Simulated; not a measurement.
**B2H6OSi (SMILES BOB[SiH3]): density, localisation and related maps**

```tsv
atom	x (Å)	y (Å)	z (Å)
B	-0.8046	1.6603	-1.4224
O	-0.6254	0.8529	-0.3332
B	0.2929	-0.1586	-0.2557
Si	0.4469	-1.2794	1.4274
H	-0.1230	1.5000	-2.3955
H	-1.6489	2.5029	-1.3474
H	0.9978	-0.3583	-1.2117
H	0.2208	-2.7124	1.0823
H	-0.5086	-0.8891	2.4984
H	1.8352	-1.1694	1.9605
```

Geometry: PBE0-D4/def2-TZVP.

Computed with an electronic-structure code, RKS PBE0-D4/def2-TZVPP.

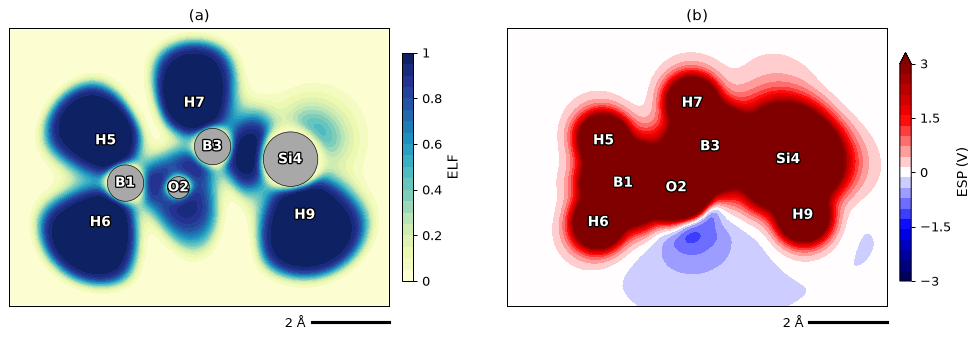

Figure 1. (a) electron localisation function; (b) electrostatic potential on the plane of atoms B3, Si4 and H9. Grey discs cover the atomic cores in the ELF map.

### Interpret the plot.

The plane passes through B, O, Si and H nuclei. B–O (1.37 Å): the ELF peaks at about 0.90 between the atoms; a polar covalent bond. Si–B (2.03 Å): the ELF peaks at about 1 between the atoms: a shared electron pair. B–H (1.20 Å): the ELF climbs to about 1 towards the hydrogen, as it does in any bond to H (an ordinary covalent bond to hydrogen). Si–H (1.49 Å): the ELF climbs to about 1 towards the hydrogen. The ELF also peaks beside O2, away from the bonds: lone-pair regions. In this plane, outside the dense part of the molecule, the potential is most negative (−1.1 V) near O2.

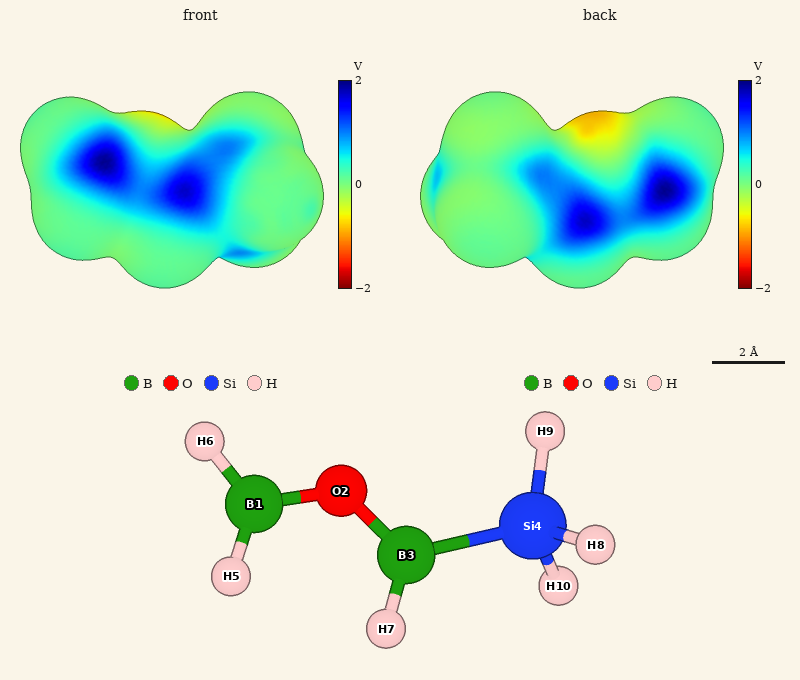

Figure 2. The molecular electrostatic potential painted on the density surface at 0.002 e/bohr³, seen from the front and from behind; the colour scale runs from red (negative) to blue (positive). The bare structure is drawn below in the same view.

### Which sites attract a positive test charge, and which a negative one?

A positive charge is drawn to the negative regions and a negative charge to the positive ones. The most negative region (about −0.8 V) lies over O2, the most positive (about +1.9 V) over B1.

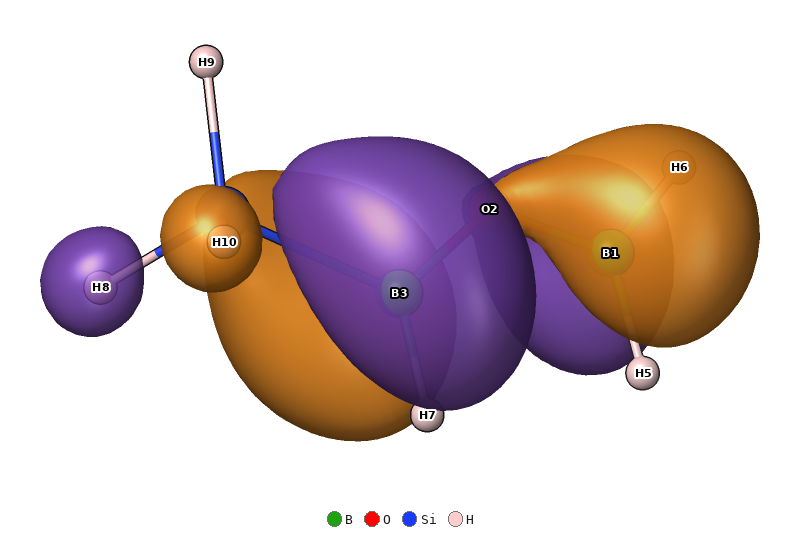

Figure 3. The LUMO at ±0.1 Å⁻³ᐟ² (orange and purple are the two phases), seen at an oblique angle.

### What is the character of this orbital?

Its weight (Hirshfeld) is mainly on B3 (about 40 %), B1 (about 25 %), Si4 (about 15 %) and O2 (about 5 %). Its energy is −1.97 eV.

Run time: the PBE0-D4/def2-TZVPP single point behind this (10 atoms in its input) took 3.2 s of wall time on 2 threads of Arm Neoverse V1. The command was `dft run in.yaml --threads 2 --pin off --events-out ev --progress --plain --max-ram 4352MiB`. The host was shared, so the time is rough. The program was a development build.
